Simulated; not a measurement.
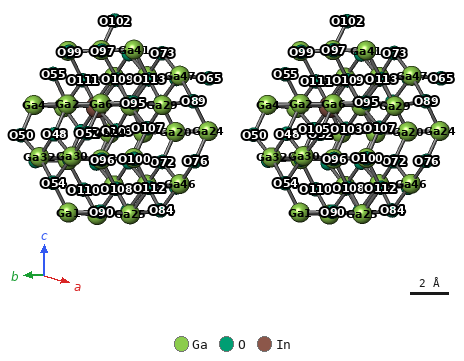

Two geometries of a defect cell of composition Ga47O72In, drawn at one scale. One is the start of a relaxation, the other its converged end. The picture is a ball-and-stick view of the atoms within 5.8 Å of the atom that moves most (axes of the cell of the calculation (origin shifted)), seen from a free direction.

The calculation used DFT, PBEsol, PAW, plane waves. Settings: plane-wave cutoff 420 eV; k-point mesh 1 × 1 × 1; mesh shifted by (0.25, 0.25, 0.25); no spin polarisation; atoms relaxed in a fixed cell; force threshold 0.03 eV/Å; at most 80 steps.

Which of the two is the end point?

Answer. The left one is the relaxed one. The energy falls by 2.521 eV per cell of the calculation in 4 geometry steps. The largest force component goes from 3.7 to 0.0079 eV/Å. The largest moves, 0.18 Å, are those of O atoms. Largest moves by element: O 0.18 Å, Ga 0.11 Å, In 0.06 Å. The cell doesn't change. Near-neighbour distances that change, for instance: In–O 1.970 → 2.162 Å, In–O 1.919 → 2.095 Å, In–O 2.062 → 2.196 Å, In–O 1.958 → 2.079 Å. Bond angles that change, for instance: O–Ga–O 105.6° → 97.9°, Ga–O–In 123.1° → 115.6°, O–Ga–O 80.1° → 86.8°.

Time and hardware: the PBEsol relaxation behind this (120 atoms in its input) took 6.7 s on one NVIDIA GB200 GPU, with 8 threads of Arm Neoverse V2. Command: `dft run in.yaml --threads 8 --pin off --max-ram 118750MiB --runs-dir r --events-out ev --progress --plain --backend cuda --devices 0, --max-vram 170GiB`. The host was shared with other jobs. The program was a development build.
